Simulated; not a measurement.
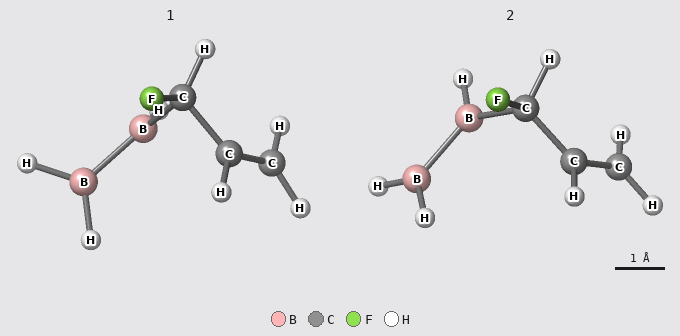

Two geometries of C$_{3}$H$_{7}$B$_{2}$F (coarse preliminary run), drawn at one scale. One is the start of a relaxation, the other its converged end. The picture is a ball-and-stick view, seen face on.

All numbers below come from RKS PBE-D4/def2-SVP. Set-up: force threshold 0.03 eV/Å; at most 200 steps.

Q: Which of the two is the end point?

A: Structure 1 is the relaxed one. The start comes from a force field. Over 12 accepted moves (13 points after the start) the energy falls by 29.8 kcal/mol. The largest force component goes from 2.5 to 0.025 eV/Å. The line search rejected the trial step at point 7 of the run, counted from 0. The largest move after the best rigid fit is that of an H atom, 1.00 Å. Largest moves by element: H 1.00 Å, B 0.37 Å, C 0.25 Å, F 0.13 Å. Near-neighbour distances that change, for instance: B–C 2.564 → 2.127 Å, B–H 1.130 → 1.222 Å, C–H 1.053 → 1.104 Å, C–H 1.153 → 1.109 Å. Bond angles that change, for instance: B–C–C 113.1° → 87.0°, B–C–H 107.0° → 118.2°, B–B–H 117.7° → 125.2°. Among other motions, groups turn about B–B by about 80°, B–C by about 30°.

The run behind this (13 atoms in its input) took 9 s (wall time) on 4 threads of AMD EPYC 9R45. The command was `dft run in.yaml --threads 4 --pin off --events-out ev --progress --plain --max-ram 10444MiB`. The host was shared, and the program was a development build.
